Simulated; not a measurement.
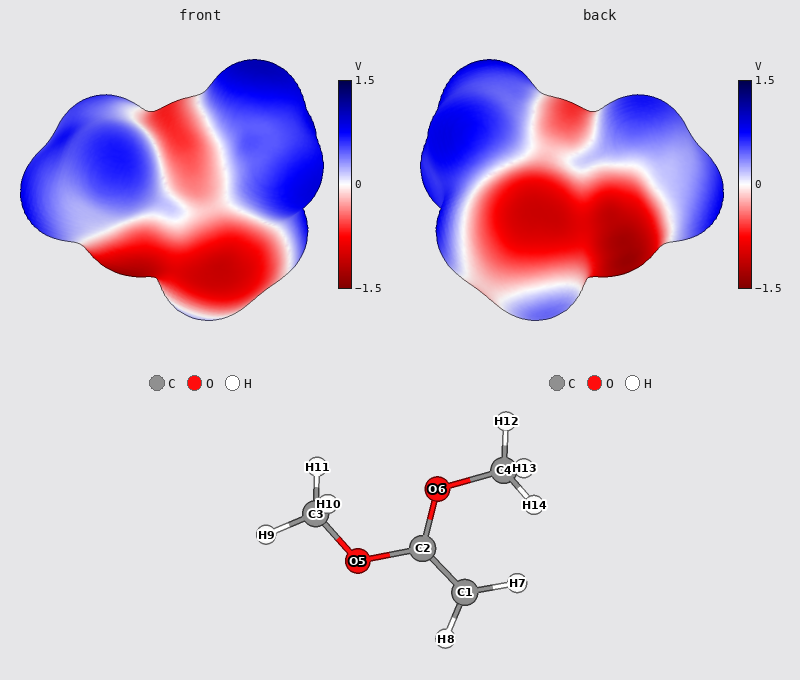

Figure. C₄H₈O₂ (SMILES C=C(OC)OC). The electrostatic potential painted on the density surface at 0.002 e/bohr³, seen from the front and from behind; the colour scale runs from red (negative) to blue (positive). The bare structure is drawn below in the same view.

Geometry: PBE-D3(BJ)/def2-SVP.

These are results of isolated molecule in a Gaussian basis; Kohn-Sham density functional theory, functional PBE0, not measurements.

```yaml
atoms:
  - { symbol: C, position_ang: [-1.1627, 1.1164, -0.9911] }
  - { symbol: C, position_ang: [-0.0615, 0.4719, -0.5337] }
  - { symbol: C, position_ang: [2.2378, 0.4068, 0.1187] }
  - { symbol: C, position_ang: [-1.1404, -1.6257, -0.2924] }
  - { symbol: O, position_ang: [1.1166, 1.1226, -0.3825] }
  - { symbol: O, position_ang: [0.0296, -0.8370, -0.1804] }
  - { symbol: H, position_ang: [-2.1219, 0.6068, -1.1242] }
  - { symbol: H, position_ang: [-1.0819, 2.1817, -1.2353] }
  - { symbol: H, position_ang: [3.0665, 1.1380, 0.1572] }
  - { symbol: H, position_ang: [2.0543, 0.0038, 1.1374] }
  - { symbol: H, position_ang: [2.5229, -0.4387, -0.5429] }
  - { symbol: H, position_ang: [-0.8692, -2.6447, 0.0400] }
  - { symbol: H, position_ang: [-1.5034, -1.6622, -1.3435] }
  - { symbol: H, position_ang: [-1.9571, -1.2299, 0.3511] }
```

Which sites attract a positive test charge, and which a negative one?

A positive charge is drawn to the negative regions and a negative charge to the positive ones. The most negative region (about −1.3 V) lies over O5, the most positive (about +1.0 V) over H12. O5 is a likely acceptor of a hydrogen bond.

What dipole moment does the calculation give?

Its dipole moment is 1.99 D.

The run behind this (14 atoms in its input) took 6.9 s of wall time on 2 threads of Arm Neoverse V2. Launch command: `dft run input.yaml --threads 2 --pin off --max-ram 5220MiB --events-out events.jsonl --progress --plain --runs-dir runs`. The host was shared, and the program was a development build.
